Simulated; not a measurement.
## Run report: SnH$_{4}$ClOF, molecular dynamics (part 1 of 3)

System: SnH$_{4}$ClOF.
Method: RKS PBE/def2-SVP.

It belongs to a series of runs on one base structure; here: dynamics from the highest image of the converged band. Figures and captions count atoms from 1; the log counts them from 0 in places.

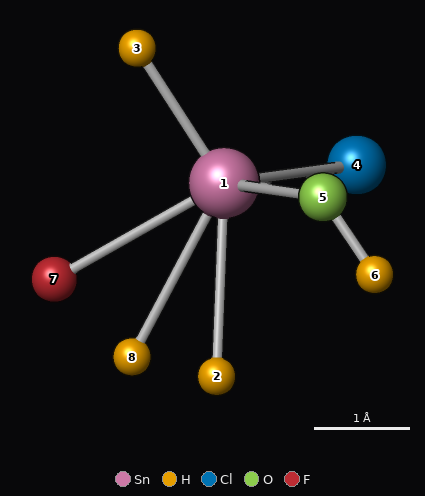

**Figure 1.** The input geometry (ball-and-stick view, seen at a tilt; atoms are numbered from 1 in the order of the input). Sticks mark near contacts. Bond lengths as drawn: Cl–Sn 2.36 Å, F–Sn 2.20 Å, H–O 0.98 Å, H–Sn 1.71 to 2.11 Å and O–Sn 2.00 Å.

## The input
```yaml
crystal:
  periodic: [false, false, false]
  atoms:
    - { symbol: Sn, position_ang: [0.160434, 0.238207, -0.151542] }
    - { symbol: H, position_ang: [-0.553468, 0.217346, 1.756611] }
    - { symbol: H, position_ang: [1.585319, 0.144327, -1.099075] }
    - { symbol: Cl, position_ang: [-1.353349, 1.867946, -0.942437] }
    - { symbol: O, position_ang: [-0.55573, -1.621438, -0.337685] }
    - { symbol: H, position_ang: [-1.360872, -1.739266, 0.204423] }
    - { symbol: F, position_ang: [1.259779, 1.300497, 1.432902] }
    - { symbol: H, position_ang: [0.264186, 0.781979, 1.8894] }
basis:
  gaussian: { orbitals: def2-SVP }
hamiltonian:
  xc: pbe
md:
  timestep: 0.5
  n_steps: 200
  ensemble: nve
  temperature: 300.0
  initial_velocities: maxwell_boltzmann
  seed: 6589
```

Run as:
```bash
dft run input.yaml --threads 2 --pin off --max-ram 3072MiB --backend cpu --events-out ev --progress --plain --runs-dir out
```

## The program's output
```
Engine: dft, aarch64-unknown-linux-gnu
Functional definition: PBE
  parameter kappa = 0.804
  parameter beta = 0.06672455060314922
  exchange = pbe_x(kappa = kappa, mu = beta*pi^2/3)
  correlation = pbe_c(beta = beta)
1009 factors; their error is unknown
mean field evaluation 1: about -23157.4695 eV, gradient 6.5e1 eV
mean field evaluation 2: about -23050.3119 eV, gradient 1.9e2 eV
mean field evaluation 4: about -23164.0567 eV, gradient 2.7e1 eV
mean field evaluation 8: about -23165.3546 eV, gradient 2.6e-1 eV
mean field evaluation 16: about -23165.3218 eV, gradient 2.7e-4 eV
mean field -23165.32175700 eV, -851.3098725507 hartree, gradient 6.8e-5 eV, S^2 0.000000; 0 other end points of the search recorded, 0 dependent functions left out
the calculation of the forces begins
reference -23165.32179509 eV, -851.3098739504 hartree; 30, 30 occupied and 62, 62 virtual orbitals, 1009 factors
md step     0: t =     0.00 fs  T =   300.0 K  F+E_penalty+E_count = -23165.32175700 eV  E_kin = 0.232668 eV  conserved = -23165.08908900 eV  (27 SCF iters)
these checks for a lower state are left out or cut short: starts, cluster_reference, orbital_swaps, neighbouring_geometries, increment
1009 factors; their error is unknown
mean field -23165.31687247 eV, -851.3096930476 hartree, gradient 7.0e-6 eV, S^2 0.000000; 0 other end points of the search recorded, 0 dependent functions left out
the calculation of the forces begins
reference -23165.31691055 eV, -851.3096944469 hartree; 30, 30 occupied and 62, 62 virtual orbitals, 1009 factors
md step     1: t =     0.50 fs  T =   293.8 K  F+E_penalty+E_count = -23165.31687247 eV  E_kin = 0.227862 eV  conserved = -23165.08901077 eV  (31 SCF iters)
[... from here on the SCF iterations and repeated set-up lines of each step are left out, up to the last step ...]
md step     2: t =     1.00 fs  T =   277.1 K  F+E_penalty+E_count = -23165.30360737 eV  E_kin = 0.214918 eV  conserved = -23165.08868975 eV  (31 SCF iters)
md step     3: t =     1.50 fs  T =   256.3 K  F+E_penalty+E_count = -23165.28707144 eV  E_kin = 0.198799 eV  conserved = -23165.08827256 eV  (31 SCF iters)
md step     4: t =     2.00 fs  T =   239.4 K  F+E_penalty+E_count = -23165.27370749 eV  E_kin = 0.185700 eV  conserved = -23165.08800700 eV  (31 SCF iters)
md step     5: t =     2.50 fs  T =   231.5 K  F+E_penalty+E_count = -23165.26756767 eV  E_kin = 0.179507 eV  conserved = -23165.08806030 eV  (31 SCF iters)
md step     6: t =     3.00 fs  T =   231.4 K  F+E_penalty+E_count = -23165.26786101 eV  E_kin = 0.179490 eV  conserved = -23165.08837093 eV  (31 SCF iters)
md step     7: t =     3.50 fs  T =   233.6 K  F+E_penalty+E_count = -23165.26984579 eV  E_kin = 0.181137 eV  conserved = -23165.08870893 eV  (31 SCF iters)
md step     8: t =     4.00 fs  T =   231.3 K  F+E_penalty+E_count = -23165.26823984 eV  E_kin = 0.179372 eV  conserved = -23165.08886758 eV  (31 SCF iters)
md step     9: t =     4.50 fs  T =   221.3 K  F+E_penalty+E_count = -23165.26038380 eV  E_kin = 0.171594 eV  conserved = -23165.08878956 eV  (31 SCF iters)
md step    10: t =     5.00 fs  T =   204.6 K  F+E_penalty+E_count = -23165.24724595 eV  E_kin = 0.158697 eV  conserved = -23165.08854896 eV  (31 SCF iters)
md step    11: t =     5.50 fs  T =   185.8 K  F+E_penalty+E_count = -23165.23240208 eV  E_kin = 0.144135 eV  conserved = -23165.08826710 eV  (31 SCF iters)
md step    12: t =     6.00 fs  T =   170.4 K  F+E_penalty+E_count = -23165.22018624 eV  E_kin = 0.132138 eV  conserved = -23165.08804839 eV  (31 SCF iters)
md step    13: t =     6.50 fs  T =   162.5 K  F+E_penalty+E_count = -23165.21402289 eV  E_kin = 0.126067 eV  conserved = -23165.08795623 eV  (31 SCF iters)
md step    14: t =     7.00 fs  T =   164.2 K  F+E_penalty+E_count = -23165.21537075 eV  E_kin = 0.127357 eV  conserved = -23165.08801383 eV  (31 SCF iters)
md step    15: t =     7.50 fs  T =   174.2 K  F+E_penalty+E_count = -23165.22332506 eV  E_kin = 0.135117 eV  conserved = -23165.08820823 eV  (30 SCF iters)
md step    16: t =     8.00 fs  T =   188.7 K  F+E_penalty+E_count = -23165.23484105 eV  E_kin = 0.146353 eV  conserved = -23165.08848805 eV  (30 SCF iters)
md step    17: t =     8.50 fs  T =   202.2 K  F+E_penalty+E_count = -23165.24559950 eV  E_kin = 0.156839 eV  conserved = -23165.08876097 eV  (29 SCF iters)
md step    18: t =     9.00 fs  T =   209.7 K  F+E_penalty+E_count = -23165.25152005 eV  E_kin = 0.162617 eV  conserved = -23165.08890340 eV  (30 SCF iters)
md step    19: t =     9.50 fs  T =   208.7 K  F+E_penalty+E_count = -23165.25067796 eV  E_kin = 0.161866 eV  conserved = -23165.08881192 eV  (30 SCF iters)
md step    20: t =    10.00 fs  T =   201.6 K  F+E_penalty+E_count = -23165.24481174 eV  E_kin = 0.156325 eV  conserved = -23165.08848646 eV  (30 SCF iters)
md step    21: t =    10.50 fs  T =   194.8 K  F+E_penalty+E_count = -23165.23917924 eV  E_kin = 0.151093 eV  conserved = -23165.08808629 eV  (30 SCF iters)
md step    22: t =    11.00 fs  T =   196.2 K  F+E_penalty+E_count = -23165.24005156 eV  E_kin = 0.152192 eV  conserved = -23165.08785932 eV  (30 SCF iters)
md step    23: t =    11.50 fs  T =   210.2 K  F+E_penalty+E_count = -23165.25099634 eV  E_kin = 0.163045 eV  conserved = -23165.08795178 eV  (29 SCF iters)
md step    24: t =    12.00 fs  T =   235.2 K  F+E_penalty+E_count = -23165.27071885 eV  E_kin = 0.182440 eV  conserved = -23165.08827861 eV  (29 SCF iters)
md step    25: t =    12.50 fs  T =   265.2 K  F+E_penalty+E_count = -23165.29428574 eV  E_kin = 0.205678 eV  conserved = -23165.08860728 eV  (29 SCF iters)
md step    26: t =    13.00 fs  T =   293.7 K  F+E_penalty+E_count = -23165.31656507 eV  E_kin = 0.227812 eV  conserved = -23165.08875336 eV  (29 SCF iters)
md step    27: t =    13.50 fs  T =   317.7 K  F+E_penalty+E_count = -23165.33506972 eV  E_kin = 0.246383 eV  conserved = -23165.08868636 eV  (29 SCF iters)
md step    28: t =    14.00 fs  T =   337.9 K  F+E_penalty+E_count = -23165.35057353 eV  E_kin = 0.262082 eV  conserved = -23165.08849145 eV  (29 SCF iters)
md step    29: t =    14.50 fs  T =   358.0 K  F+E_penalty+E_count = -23165.36592792 eV  E_kin = 0.277648 eV  conserved = -23165.08828025 eV  (29 SCF iters)
md step    30: t =    15.00 fs  T =   382.0 K  F+E_penalty+E_count = -23165.38436109 eV  E_kin = 0.296227 eV  conserved = -23165.08813394 eV  (29 SCF iters)
md step    31: t =    15.50 fs  T =   412.7 K  F+E_penalty+E_count = -23165.40816008 eV  E_kin = 0.320067 eV  conserved = -23165.08809290 eV  (29 SCF iters)
md step    32: t =    16.00 fs  T =   451.0 K  F+E_penalty+E_count = -23165.43797036 eV  E_kin = 0.349803 eV  conserved = -23165.08816767 eV  (29 SCF iters)
md step    33: t =    16.50 fs  T =   495.5 K  F+E_penalty+E_count = -23165.47260322 eV  E_kin = 0.384257 eV  conserved = -23165.08834576 eV  (29 SCF iters)
md step    34: t =    17.00 fs  T =   542.4 K  F+E_penalty+E_count = -23165.50925768 eV  E_kin = 0.420670 eV  conserved = -23165.08858736 eV  (30 SCF iters)
md step    35: t =    17.50 fs  T =   587.2 K  F+E_penalty+E_count = -23165.54420682 eV  E_kin = 0.455389 eV  conserved = -23165.08881768 eV  (30 SCF iters)
md step    36: t =    18.00 fs  T =   625.5 K  F+E_penalty+E_count = -23165.57402778 eV  E_kin = 0.485094 eV  conserved = -23165.08893332 eV  (30 SCF iters)
md step    37: t =    18.50 fs  T =   655.5 K  F+E_penalty+E_count = -23165.59719773 eV  E_kin = 0.508348 eV  conserved = -23165.08884923 eV  (28 SCF iters)
md step    38: t =    19.00 fs  T =   679.2 K  F+E_penalty+E_count = -23165.61531168 eV  E_kin = 0.526735 eV  conserved = -23165.08857644 eV  (30 SCF iters)
md step    39: t =    19.50 fs  T =   702.1 K  F+E_penalty+E_count = -23165.63278036 eV  E_kin = 0.544513 eV  conserved = -23165.08826729 eV  (29 SCF iters)
md step    40: t =    20.00 fs  T =   730.2 K  F+E_penalty+E_count = -23165.65446078 eV  E_kin = 0.566326 eV  conserved = -23165.08813457 eV  (29 SCF iters)
md step    41: t =    20.50 fs  T =   766.2 K  F+E_penalty+E_count = -23165.68248481 eV  E_kin = 0.594211 eV  conserved = -23165.08827395 eV  (30 SCF iters)
md step    42: t =    21.00 fs  T =   807.5 K  F+E_penalty+E_count = -23165.71485206 eV  E_kin = 0.626281 eV  conserved = -23165.08857112 eV  (30 SCF iters)
md step    43: t =    21.50 fs  T =   848.7 K  F+E_penalty+E_count = -23165.74706097 eV  E_kin = 0.658242 eV  conserved = -23165.08881921 eV  (30 SCF iters)
md step    44: t =    22.00 fs  T =   884.8 K  F+E_penalty+E_count = -23165.77514932 eV  E_kin = 0.686248 eV  conserved = -23165.08890164 eV  (30 SCF iters)
md step    45: t =    22.50 fs  T =   913.8 K  F+E_penalty+E_count = -23165.79753827 eV  E_kin = 0.708698 eV  conserved = -23165.08884022 eV  (30 SCF iters)
md step    46: t =    23.00 fs  T =   936.3 K  F+E_penalty+E_count = -23165.81488139 eV  E_kin = 0.726172 eV  conserved = -23165.08870985 eV  (30 SCF iters)
md step    47: t =    23.50 fs  T =   954.7 K  F+E_penalty+E_count = -23165.82902561 eV  E_kin = 0.740463 eV  conserved = -23165.08856212 eV  (30 SCF iters)
md step    48: t =    24.00 fs  T =   971.9 K  F+E_penalty+E_count = -23165.84219936 eV  E_kin = 0.753777 eV  conserved = -23165.08842267 eV  (30 SCF iters)
md step    49: t =    24.50 fs  T =   990.5 K  F+E_penalty+E_count = -23165.85653406 eV  E_kin = 0.768211 eV  conserved = -23165.08832256 eV  (30 SCF iters)
md step    50: t =    25.00 fs  T =  1012.5 K  F+E_penalty+E_count = -23165.87352867 eV  E_kin = 0.785223 eV  conserved = -23165.08830586 eV  (30 SCF iters)
md step    51: t =    25.50 fs  T =  1037.9 K  F+E_penalty+E_count = -23165.89336073 eV  E_kin = 0.804952 eV  conserved = -23165.08840847 eV  (30 SCF iters)
md step    52: t =    26.00 fs  T =  1064.7 K  F+E_penalty+E_count = -23165.91437298 eV  E_kin = 0.825749 eV  conserved = -23165.08862392 eV  (29 SCF iters)
md step    53: t =    26.50 fs  T =  1088.7 K  F+E_penalty+E_count = -23165.93322594 eV  E_kin = 0.844342 eV  conserved = -23165.08888380 eV  (29 SCF iters)
md step    54: t =    27.00 fs  T =  1104.9 K  F+E_penalty+E_count = -23165.94601584 eV  E_kin = 0.856953 eV  conserved = -23165.08906301 eV  (29 SCF iters)
md step    55: t =    27.50 fs  T =  1110.4 K  F+E_penalty+E_count = -23165.95020647 eV  E_kin = 0.861172 eV  conserved = -23165.08903452 eV  (29 SCF iters)
md step    56: t =    28.00 fs  T =  1106.0 K  F+E_penalty+E_count = -23165.94650752 eV  E_kin = 0.857745 eV  conserved = -23165.08876210 eV  (28 SCF iters)
md step    57: t =    28.50 fs  T =  1097.2 K  F+E_penalty+E_count = -23165.93930321 eV  E_kin = 0.850933 eV  conserved = -23165.08837052 eV  (29 SCF iters)
md step    58: t =    29.00 fs  T =  1091.6 K  F+E_penalty+E_count = -23165.93468491 eV  E_kin = 0.846591 eV  conserved = -23165.08809433 eV  (29 SCF iters)
md step    59: t =    29.50 fs  T =  1094.4 K  F+E_penalty+E_count = -23165.93691183 eV  E_kin = 0.848802 eV  conserved = -23165.08810957 eV  (30 SCF iters)
md step    60: t =    30.00 fs  T =  1105.5 K  F+E_penalty+E_count = -23165.94576571 eV  E_kin = 0.857366 eV  conserved = -23165.08839991 eV  (29 SCF iters)
md step    61: t =    30.50 fs  T =  1119.2 K  F+E_penalty+E_count = -23165.95676293 eV  E_kin = 0.867982 eV  conserved = -23165.08878137 eV  (29 SCF iters)
md step    62: t =    31.00 fs  T =  1128.0 K  F+E_penalty+E_count = -23165.96389713 eV  E_kin = 0.874854 eV  conserved = -23165.08904319 eV  (29 SCF iters)
md step    63: t =    31.50 fs  T =  1126.7 K  F+E_penalty+E_count = -23165.96289350 eV  E_kin = 0.873826 eV  conserved = -23165.08906746 eV  (29 SCF iters)
md step    64: t =    32.00 fs  T =  1114.4 K  F+E_penalty+E_count = -23165.95312911 eV  E_kin = 0.864265 eV  conserved = -23165.08886385 eV  (30 SCF iters)
md step    65: t =    32.50 fs  T =  1094.7 K  F+E_penalty+E_count = -23165.93757221 eV  E_kin = 0.849033 eV  conserved = -23165.08853929 eV  (29 SCF iters)
md step    66: t =    33.00 fs  T =  1074.0 K  F+E_penalty+E_count = -23165.92117937 eV  E_kin = 0.832946 eV  conserved = -23165.08823310 eV  (29 SCF iters)
md step    67: t =    33.50 fs  T =  1058.1 K  F+E_penalty+E_count = -23165.90871103 eV  E_kin = 0.820648 eV  conserved = -23165.08806291 eV  (30 SCF iters)
md step    68: t =    34.00 fs  T =  1050.5 K  F+E_penalty+E_count = -23165.90283634 eV  E_kin = 0.814742 eV  conserved = -23165.08809478 eV  (30 SCF iters)
md step    69: t =    34.50 fs  T =  1050.5 K  F+E_penalty+E_count = -23165.90306147 eV  E_kin = 0.814733 eV  conserved = -23165.08832863 eV  (31 SCF iters)
md step    70: t =    35.00 fs  T =  1053.5 K  F+E_penalty+E_count = -23165.90574670 eV  E_kin = 0.817056 eV  conserved = -23165.08869092 eV  (30 SCF iters)
md step    71: t =    35.50 fs  T =  1052.5 K  F+E_penalty+E_count = -23165.90532589 eV  E_kin = 0.816289 eV  conserved = -23165.08903676 eV  (29 SCF iters)
md step    72: t =    36.00 fs  T =  1041.1 K  F+E_penalty+E_count = -23165.89663547 eV  E_kin = 0.807453 eV  conserved = -23165.08918251 eV  (29 SCF iters)
md step    73: t =    36.50 fs  T =  1017.0 K  F+E_penalty+E_count = -23165.87774955 eV  E_kin = 0.788757 eV  conserved = -23165.08899298 eV  (29 SCF iters)
md step    74: t =    37.00 fs  T =   984.3 K  F+E_penalty+E_count = -23165.85192434 eV  E_kin = 0.763421 eV  conserved = -23165.08850335 eV  (30 SCF iters)
md step    75: t =    37.50 fs  T =   952.7 K  F+E_penalty+E_count = -23165.82687523 eV  E_kin = 0.738904 eV  conserved = -23165.08797117 eV  (29 SCF iters)
md step    76: t =    38.00 fs  T =   932.3 K  F+E_penalty+E_count = -23165.81079614 eV  E_kin = 0.723061 eV  conserved = -23165.08773502 eV  (30 SCF iters)
md step    77: t =    38.50 fs  T =   927.5 K  F+E_penalty+E_count = -23165.80730287 eV  E_kin = 0.719357 eV  conserved = -23165.08794616 eV  (29 SCF iters)
md step    78: t =    39.00 fs  T =   934.5 K  F+E_penalty+E_count = -23165.81320917 eV  E_kin = 0.724775 eV  conserved = -23165.08843386 eV  (30 SCF iters)
md step    79: t =    39.50 fs  T =   944.1 K  F+E_penalty+E_count = -23165.82104159 eV  E_kin = 0.732182 eV  conserved = -23165.08885993 eV  (29 SCF iters)
md step    80: t =    40.00 fs  T =   947.8 K  F+E_penalty+E_count = -23165.82408252 eV  E_kin = 0.735094 eV  conserved = -23165.08898894 eV  (29 SCF iters)
md step    81: t =    40.50 fs  T =   942.8 K  F+E_penalty+E_count = -23165.82003950 eV  E_kin = 0.731233 eV  conserved = -23165.08880682 eV  (30 SCF iters)
md step    82: t =    41.00 fs  T =   932.2 K  F+E_penalty+E_count = -23165.81143741 eV  E_kin = 0.722980 eV  conserved = -23165.08845732 eV  (29 SCF iters)
md step    83: t =    41.50 fs  T =   922.4 K  F+E_penalty+E_count = -23165.80352548 eV  E_kin = 0.715406 eV  conserved = -23165.08811977 eV  (30 SCF iters)
md step    84: t =    42.00 fs  T =   920.1 K  F+E_penalty+E_count = -23165.80150700 eV  E_kin = 0.713582 eV  conserved = -23165.08792547 eV  (30 SCF iters)
md step    85: t =    42.50 fs  T =   929.0 K  F+E_penalty+E_count = -23165.80842138 eV  E_kin = 0.720491 eV  conserved = -23165.08793066 eV  (30 SCF iters)
md step    86: t =    43.00 fs  T =   949.1 K  F+E_penalty+E_count = -23165.82419853 eV  E_kin = 0.736079 eV  conserved = -23165.08811928 eV  (29 SCF iters)
md step    87: t =    43.50 fs  T =   976.7 K  F+E_penalty+E_count = -23165.84590189 eV  E_kin = 0.757487 eV  conserved = -23165.08841486 eV  (29 SCF iters)
md step    88: t =    44.00 fs  T =  1006.0 K  F+E_penalty+E_count = -23165.86895159 eV  E_kin = 0.780247 eV  conserved = -23165.08870431 eV  (29 SCF iters)
md step    89: t =    44.50 fs  T =  1031.6 K  F+E_penalty+E_count = -23165.88892611 eV  E_kin = 0.800051 eV  conserved = -23165.08887494 eV  (29 SCF iters)
md step    90: t =    45.00 fs  T =  1050.2 K  F+E_penalty+E_count = -23165.90333010 eV  E_kin = 0.814473 eV  conserved = -23165.08885734 eV  (29 SCF iters)
md step    91: t =    45.50 fs  T =  1062.4 K  F+E_penalty+E_count = -23165.91264090 eV  E_kin = 0.823983 eV  conserved = -23165.08865766 eV  (29 SCF iters)
md step    92: t =    46.00 fs  T =  1072.5 K  F+E_penalty+E_count = -23165.92015899 eV  E_kin = 0.831798 eV  conserved = -23165.08836077 eV  (30 SCF iters)
md step    93: t =    46.50 fs  T =  1086.3 K  F+E_penalty+E_count = -23165.93060327 eV  E_kin = 0.842490 eV  conserved = -23165.08811330 eV  (31 SCF iters)
md step    94: t =    47.00 fs  T =  1108.5 K  F+E_penalty+E_count = -23165.94780186 eV  E_kin = 0.859738 eV  conserved = -23165.08806431 eV  (30 SCF iters)
md step    95: t =    47.50 fs  T =  1140.1 K  F+E_penalty+E_count = -23165.97246282 eV  E_kin = 0.884204 eV  conserved = -23165.08825889 eV  (29 SCF iters)
md step    96: t =    48.00 fs  T =  1177.2 K  F+E_penalty+E_count = -23166.00155511 eV  E_kin = 0.912973 eV  conserved = -23165.08858179 eV  (30 SCF iters)
md step    97: t =    48.50 fs  T =  1213.6 K  F+E_penalty+E_count = -23166.03005151 eV  E_kin = 0.941212 eV  conserved = -23165.08883912 eV  (30 SCF iters)
md step    98: t =    49.00 fs  T =  1244.2 K  F+E_penalty+E_count = -23166.05382907 eV  E_kin = 0.964922 eV  conserved = -23165.08890735 eV  (30 SCF iters)
md step    99: t =    49.50 fs  T =  1267.2 K  F+E_penalty+E_count = -23166.07157501 eV  E_kin = 0.982774 eV  conserved = -23165.08880062 eV  (30 SCF iters)
md step   100: t =    50.00 fs  T =  1284.3 K  F+E_penalty+E_count = -23166.08467730 eV  E_kin = 0.996057 eV  conserved = -23165.08861990 eV  (29 SCF iters)
md step   101: t =    50.50 fs  T =  1298.8 K  F+E_penalty+E_count = -23166.09576135 eV  E_kin = 1.007294 eV  conserved = -23165.08846715 eV  (30 SCF iters)
md step   102: t =    51.00 fs  T =  1313.6 K  F+E_penalty+E_count = -23166.10714481 eV  E_kin = 1.018754 eV  conserved = -23165.08839080 eV  (29 SCF iters)
md step   103: t =    51.50 fs  T =  1330.2 K  F+E_penalty+E_count = -23166.12005016 eV  E_kin = 1.031666 eV  conserved = -23165.08838375 eV  (29 SCF iters)
md step   104: t =    52.00 fs  T =  1349.0 K  F+E_penalty+E_count = -23166.13464574 eV  E_kin = 1.046227 eV  conserved = -23165.08841855 eV  (30 SCF iters)
md step   105: t =    52.50 fs  T =  1369.2 K  F+E_penalty+E_count = -23166.15040712 eV  E_kin = 1.061917 eV  conserved = -23165.08848985 eV  (30 SCF iters)
md step   106: t =    53.00 fs  T =  1389.4 K  F+E_penalty+E_count = -23166.16617873 eV  E_kin = 1.077553 eV  conserved = -23165.08862553 eV  (30 SCF iters)
```

Time and hardware: the PBE/def2-SVP dynamics run behind this (8 atoms in its input) took 4.4 min (wall time) on 2 threads of Arm Neoverse V2, with a peak memory of 0.14 GiB. The host was shared, so the time is rough. The program was a development build.
